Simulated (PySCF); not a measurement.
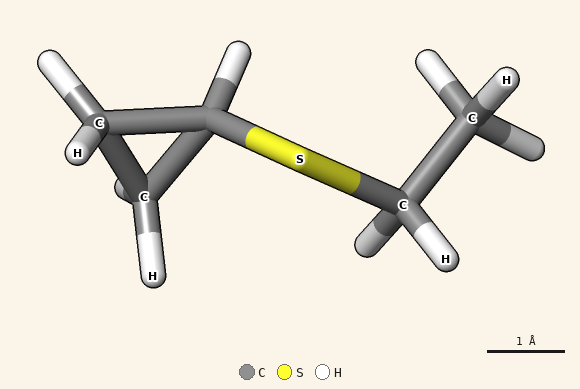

C5H10S, before the relaxation. Style: stick. Shown face on.

The start comes from GFN2-xTB.

Method: PBE0-D3(BJ)/def2-SVP geometry optimisation, gas phase (PySCF).

```xyz
16

C     2.4402   -0.4364   -0.2306
C     1.4657   -0.0828    0.8769
S     0.3411    1.2809    0.4043
C    -0.8810    0.3401   -0.5173
C    -1.9414   -0.3974    0.2410
C    -2.2904    0.8386   -0.5277
H     3.0527    0.4265   -0.4821
H     3.0920   -1.2467    0.0913
H     1.9109   -0.7558   -1.1259
H     1.9939    0.2736    1.7604
H     0.8389   -0.9315    1.1503
H    -0.4795   -0.0949   -1.4227
H    -2.2662   -1.3564   -0.1350
H    -1.9258   -0.3289    1.3185
H    -2.5049    1.7364    0.0307
H    -2.8540    0.7439   -1.4436
```

Where does the relaxation end?

The largest move after the best rigid fit is that of H9, 0.42 Å. By element the largest moves are H 0.42 Å, C 0.23 Å, S 0.10 Å. Near-neighbour distances that change, for instance: S3–C4 1.797 → 1.782 Å, C4–H12 1.082 → 1.095 Å, C5–H13 1.080 → 1.094 Å, C2–S3 1.830 → 1.816 Å. Bond angles that change, for instance: S3–C4–H12 112.8° → 115.4°, H10–C2–H11 109.3° → 106.9°, C5–C4–H12 119.2° → 116.9°. Over 6 geometry steps the energy falls by 1.59 kcal/mol. The largest force component goes from 0.68 to 0.0064 eV/Å. The run took roughly 2.2 core-minutes on a shared host.

Final geometry:

```xyz
16

C     2.2871   -0.5504   -0.1814
C     1.4599    0.0549    0.9361
S     0.3354    1.3806    0.4095
C    -0.8271    0.4593   -0.5789
C    -1.7930   -0.4824    0.0849
C    -2.2780    0.8259   -0.4554
H     2.8889    0.2193   -0.6872
H     2.9689   -1.3223    0.2110
H     1.6466   -1.0293   -0.9377
H     2.1059    0.5309    1.6913
H     0.8691   -0.7151    1.4596
H    -0.4788    0.1877   -1.5813
H    -2.0545   -1.4001   -0.4493
H    -1.7240   -0.5878    1.1711
H    -2.5353    1.6073    0.2647
H    -2.8789    0.8305   -1.3685
```

After the run, drawn alike:

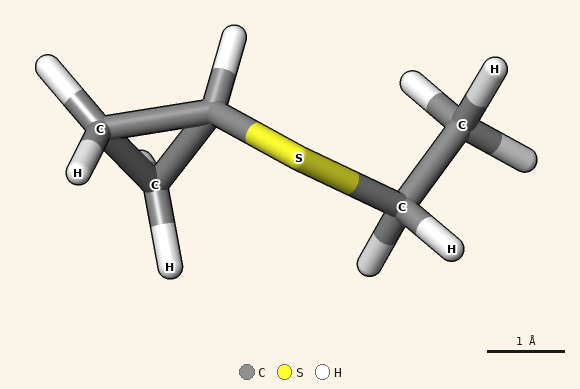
